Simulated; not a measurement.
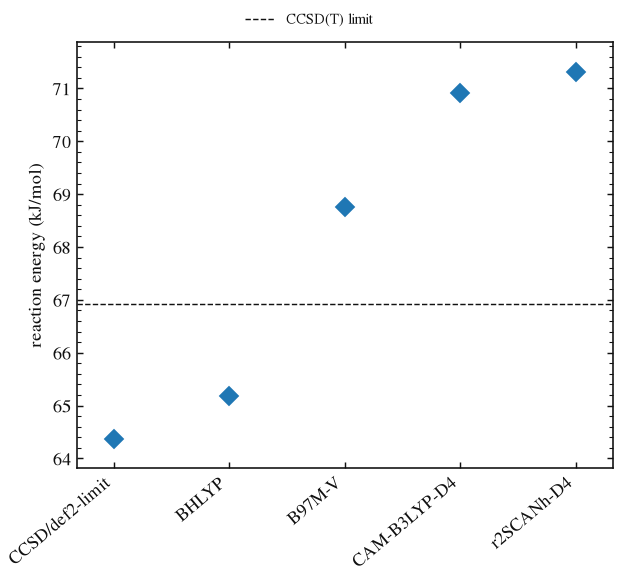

Electronic reaction energy of SiPH₅O₂ (O[SiH2]PO) + H₂ ([H][H]) → SiPH₅O (OP[SiH3]) + H₂O (O) (SMILES in brackets) at several levels (functionals in def2-TZVPP unless a basis is named), isolated molecules at PBE0-D4 triple-zeta geometries, minima by their frequencies, no zero-point or thermal terms. The line is frozen-core CCSD(T) at the basis limit (MP2 extrapolated from triple and quadruple zeta, plus CCSD(T) less MP2 in a smaller set). No dispersion term is added to BHLYP.

Which level comes closest to the line (CCSD(T) limit), and which misses most?

Answer. Closest BHLYP (65.2 kJ/mol), against 66.9 kJ/mol; farthest r2SCANh-D4 (71.3 kJ/mol).

Give the values.

Answer.
| level | kJ/mol | less CCSD(T) limit |
| --- | --- | --- |
| CCSD/def2-limit | 64.4 | −2.6 |
| BHLYP | 65.2 | −1.8 |
| B97M-V | 68.8 | 1.8 |
| CAM-B3LYP-D4 | 70.9 | 4.0 |
| r2SCANh-D4 | 71.3 | 4.4 |
| CCSD(T) limit | 66.9 | 0.0 |

Caveats: one conformer of each flexible molecule.
